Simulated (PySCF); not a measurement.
**C₅H₁₀GeO: excited-state calculation**

C₅H₁₀GeO, computed with TDDFT PBE0/def2-SVPD, vertical, gas phase, core orbitals frozen in the response (PySCF 2.14.0).

The geometry comes from this level: GFN2-xTB.

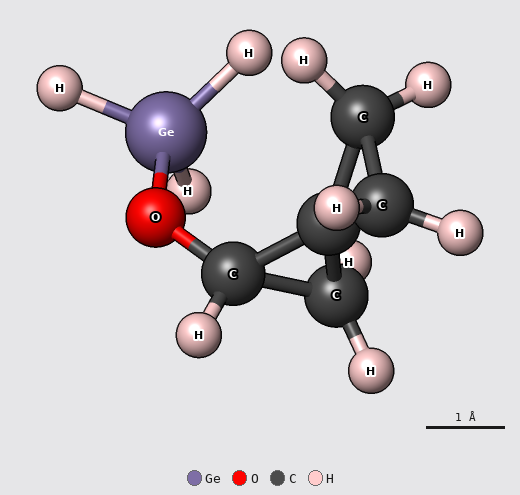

The input geometry (ball-and-stick view, seen at a tilt). Sticks mark near contacts. Bond lengths as drawn: C–C 1.48 to 1.51 Å, C–H 1.08 to 1.09 Å, C–O 1.39 Å, Ge–H 1.49 to 1.51 Å and Ge–O 1.75 Å.

The input:
```
{"job": {"kind": "uv", "xc": "PBE0", "basis": "def2-SVPD", "nstates": 6, "ntriplets": 2}, "charge": 0, "multiplicity": 1}
Ge     2.527910    -0.248511     0.237299
O      1.463937     0.911718    -0.517768
C      0.170104     0.726203    -0.982086
C     -0.389050    -0.645049    -1.291745
C     -0.880788     0.134378    -0.129503
C     -1.091993    -0.094314     1.316231
C     -2.174994     0.531336     0.465803
H      1.854042    -0.955037     1.379743
H      2.999776    -1.259339    -0.774731
H      3.618009     0.666232     0.669453
H     -0.099788     1.543102    -1.646369
H     -1.022999    -0.759786    -2.159466
H      0.255356    -1.493920    -1.095484
H     -1.237626    -1.106473     1.667887
H     -0.565886     0.540100     2.017129
H     -2.383843     1.583214     0.595789
H     -3.049165    -0.061823     0.237908
```

The first line tells a small driver script what to run in PySCF; the rest is the geometry in Å.

Hardware: 1 CPU thread, shared host.

Launch command:
```bash
OMP_NUM_THREADS=1 python <driver script> task.json out
```

Output:
```
coarse grid: 63216 points
cycle   1  E = -2347.5776520272  dE =  5.382e-01  |g| = 7.514e-01  |ddm| = 8.304e+00
cycle   2  E = -2347.4005506219  dE =  1.771e-01  |g| = 1.221e+00  |ddm| = 2.890e+00
cycle   3  E = -2347.6751696859  dE = -2.746e-01  |g| = 1.629e-01  |ddm| = 1.792e+00
cycle   4  E = -2347.6800987676  dE = -4.929e-03  |g| = 4.310e-02  |ddm| = 3.653e-01
cycle   5  E = -2347.6804564848  dE = -3.577e-04  |g| = 9.764e-03  |ddm| = 1.006e-01
cycle   6  E = -2347.6804762608  dE = -1.978e-05  |g| = 3.113e-03  |ddm| = 3.197e-02
cycle   7  E = -2347.6804783406  dE = -2.080e-06  |g| = 3.157e-04  |ddm| = 7.633e-03
final grid: 134008 points
cycle   8  E = -2347.6804243892  dE = -1.301e-07  |g| = 3.805e-04  |ddm| = 1.811e-02
cycle   9  E = -2347.6804243715  dE =  1.767e-08  |g| = 4.748e-04  |ddm| = 2.401e-03
cycle  10  E = -2347.6804244237  dE = -5.221e-08  |g| = 3.252e-05  |ddm| = 1.098e-03
cycle  11  E = -2347.6804244239  dE = -2.292e-10  |g| = 1.199e-05  |ddm| = 1.147e-04
```

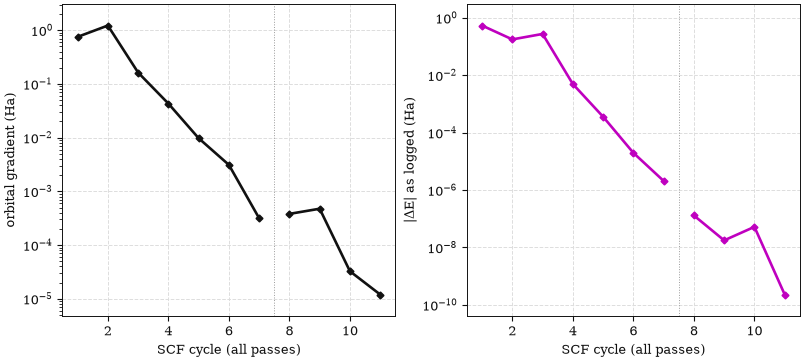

Convergence of the self-consistent field: orbital gradient and size of the energy change against the SCF cycle. The dotted line marks the change from a coarse to the final integration grid. The first 7 cycles use a coarse grid, the final grid takes over at cycle 8, and the field converges after 11 cycles in all.

```
converged SCF energy = -2347.6804244239

Static polarisability (au): isotropic 87.341, principal 76.759 84.499 100.764

Singlet excitations
state   eV       nm        f      main configurations
  1   6.0250    205.8   0.00421   H->L 0.89, H->L+1 0.08
  2   6.4290    192.9   0.01251   H->L+1 0.91, H->L 0.08
  3   6.9255    179.0   0.00283   H->L+2 0.68, H->L+3 0.20
  4   7.0205    176.6   0.00379   H->L+3 0.70, H->L+2 0.17
  5   7.0453    176.0   0.01408   H-1->L 0.75, H-1->L+1 0.12
  6   7.3112    169.6   0.02373   H->L+4 0.75, H->L+2 0.12, H->L+5 0.08

Triplet excitations (Tamm-Dancoff, eV): 5.7732 6.3374
```

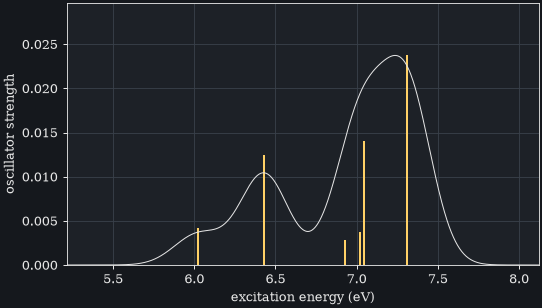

Computed excitations as sticks (degenerate states added up, dark ones marked on the axis), with a Gaussian envelope of 0.35 eV full width at half maximum, scaled to the tallest. Of the 6 states the lowest lies at 6.03 eV (f = 0.004); the strongest line is at 7.31 eV, or 170 nm (f = 0.024).

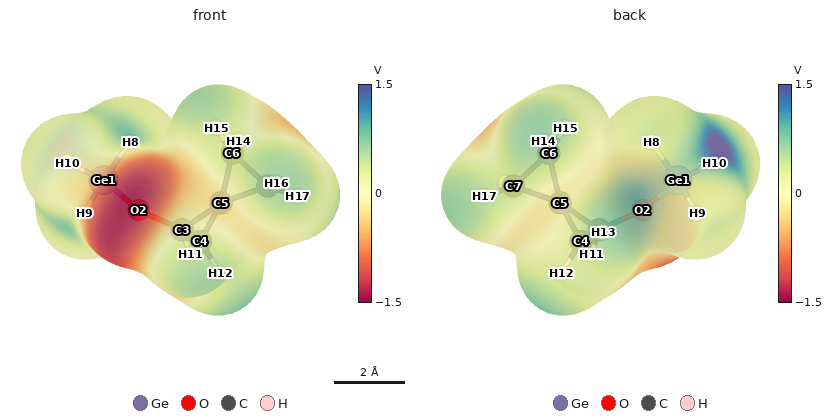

The molecular electrostatic potential painted on the density surface at 0.002 e/bohr³, seen face on and from behind; red is negative and blue positive. Its dipole moment is 1.15 D.

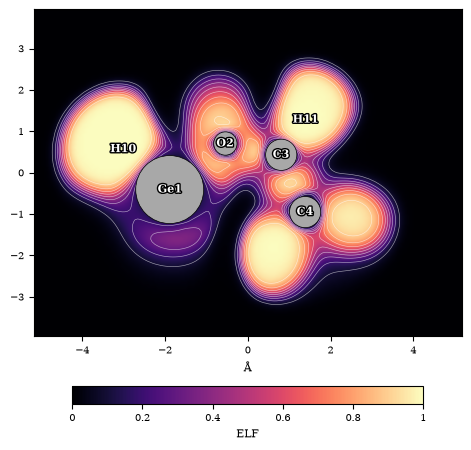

ELF on the plane of atoms O2, Ge1 and H10. Grey discs, where drawn, cover atomic cores. Atoms in the plane: Ge, O, C and H. C–O (1.39 Å): the ELF peaks at about 0.90 between the atoms (a polar covalent bond). Ge–O (1.75 Å): the ELF peaks at about 0.85 in the valence shell of O, 0.6 Å from its nucleus, and is about 0.30 at the midpoint. C–H (1.09 Å): the ELF climbs to about 1 towards the hydrogen, as it does in any bond to H; a covalent bond by its length. Ge–H (1.49 Å): the ELF climbs to about 1 towards the hydrogen.

Key numbers:

| quantity | value |
| --- | --- |
| outcome | converged |
| total energy | −2347.680424 hartree |
| HOMO | −6.93 eV |
| LUMO | 0.34 eV |
| dipole moment | 1.15 D |
| mean polarisability | 87.34 a.u. |
| lowest singlet excitation | 6.03 eV |
| wall time | 46 s |
| peak memory | 1 GiB |

Spin–orbit coupling is left out, which matters for the heavy atoms.

Hardware used: one thread of AMD EPYC 7B13. The machine was shared with other jobs.
